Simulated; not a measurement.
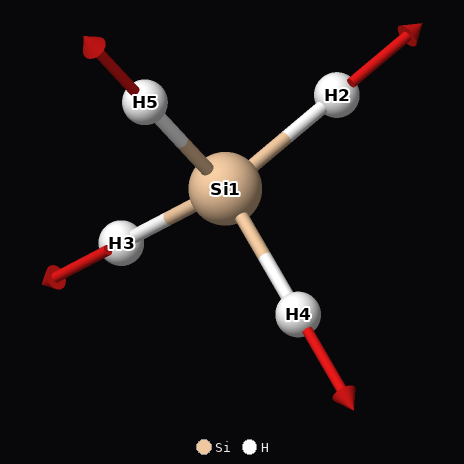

The arrows show one normal mode. Harmonic vibrations computed with RKS PBE0-D4/def2-TZVP at a stationary point of the same level.

### What kind of motion is it?

Mostly in-phase stretching of 4 Si–H bonds.

### Estimate its harmonic wavenumber.

2235 cm⁻¹; it is mode 6 of 9 counted from the lowest.

Timing: the PBE0-D4/def2-TZVP vibrational analysis behind this (5 atoms in its input) took 9 s on 4 threads of Intel Xeon at 2.5 GHz. The host was shared with other jobs. The program was a development build.
